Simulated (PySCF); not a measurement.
C₅H₁₁AsO: excited-state calculation

System: C₅H₁₁AsO.
Method: TDA PBE0/def2-SVPD, vertical, gas phase, core orbitals frozen in the response (PySCF 2.14.0).

Some settings of this run were made unusual or wrong on purpose. The geometry comes from this level: GFN2-xTB.

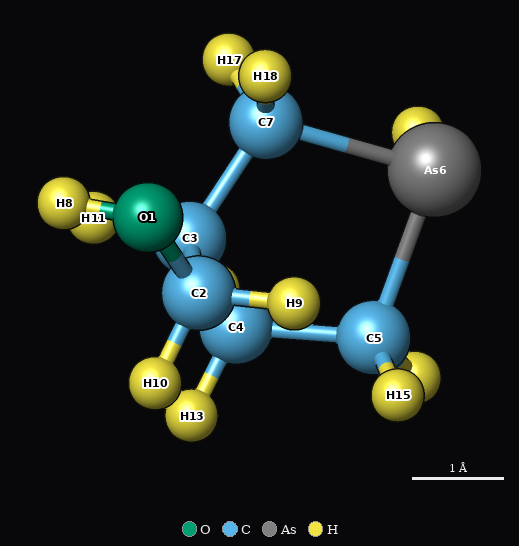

The structure as given in the input (ball-and-stick view, seen at a tilt; atoms are numbered from 1 in the order of the input).

### Input file
```
{"job": {"kind": "uv", "xc": "PBE0", "basis": "def2-SVPD", "nstates": 6, "ntriplets": 5, "tda": true, "scf": {"conv": 0.01, "max_cycle": 63}}, "charge": 0, "multiplicity": 1}
O     -2.656950     0.580437     0.229827
C     -1.565128    -0.300887     0.336263
C     -0.411941     0.066395    -0.603706
C      0.707452    -0.972543    -0.547173
C      1.412286    -0.853672     0.798072
As     1.595440     1.092209     1.156195
C      0.174340     1.421272    -0.206299
H     -2.974502     0.572870    -0.680214
H     -1.240366    -0.221785     1.378026
H     -1.886898    -1.336013     0.144273
H     -0.816977     0.111463    -1.624152
H      1.419053    -0.751842    -1.348456
H      0.317267    -1.980743    -0.711393
H      2.382446    -1.354253     0.790077
H      0.814323    -1.314069     1.588415
H      2.729638     1.255445     0.163946
H      0.606287     1.930454    -1.070660
H     -0.614527     2.061580     0.195303
```

The first line tells a small driver script what to run in PySCF; the rest is the geometry in Å.

Run on 1 CPU thread, shared host.

Launched with:
```bash
OMP_NUM_THREADS=1 python <driver script> task.json out
```

### What the program printed
```
final grid: 139416 points
cycle   1  E = -2507.1186681322  dE = -2.349e-02  |g| = 6.419e-01  |ddm| = 6.286e+00
cycle   2  E = -2507.0333106134  dE =  8.536e-02  |g| = 9.193e-01  |ddm| = 1.850e+00
cycle   3  E = -2507.2027775495  dE = -1.695e-01  |g| = 6.930e-02  |ddm| = 1.064e+00
cycle   4  E = -2507.2035690305  dE = -7.915e-04  |g| = 2.743e-02  |ddm| = 1.309e-01
converged SCF energy = -2507.2035690305

Static polarisability (au): isotropic 92.373, principal 81.590 91.855 103.675

Singlet excitations
state   eV       nm        f      main configurations
  1   6.0483    205.0   0.04481   H->L 0.94
  2   6.3264    196.0   0.07729   H->L+1 0.86, H->L+2 0.09
  3   6.7816    182.8   0.05796   H->L+2 0.83, H->L+1 0.08
  4   6.9659    178.0   0.00302   H-1->L 0.39, H-1->L+2 0.28, H-1->L+1 0.26
  5   7.1091    174.4   0.12039   H->L+5 0.64, H->L+4 0.24
  6   7.1792    172.7   0.01793   H->L+3 0.80, H->L+5 0.12

Triplet excitations (Tamm-Dancoff, eV): 5.1168 5.2586 6.4532 6.6630 6.7529
```

### Outcome

```csv
quantity,value
outcome,converged
total energy,−2507.203569 hartree
HOMO,−6.89 eV
LUMO,0.24 eV
dipole moment,2.60 D
mean polarisability,92.37 a.u.
lowest singlet excitation,6.05 eV
wall time,45 s
peak memory,0.99 GiB
```

Some settings of this run were drawn to be unusual or wrong. It converged; results that depend on the unusual settings are not reference values. Spin–orbit coupling is left out, which matters for the heavy atoms.

Hardware used: one thread of Intel Xeon at 2.7 GHz. The machine was shared with other jobs.
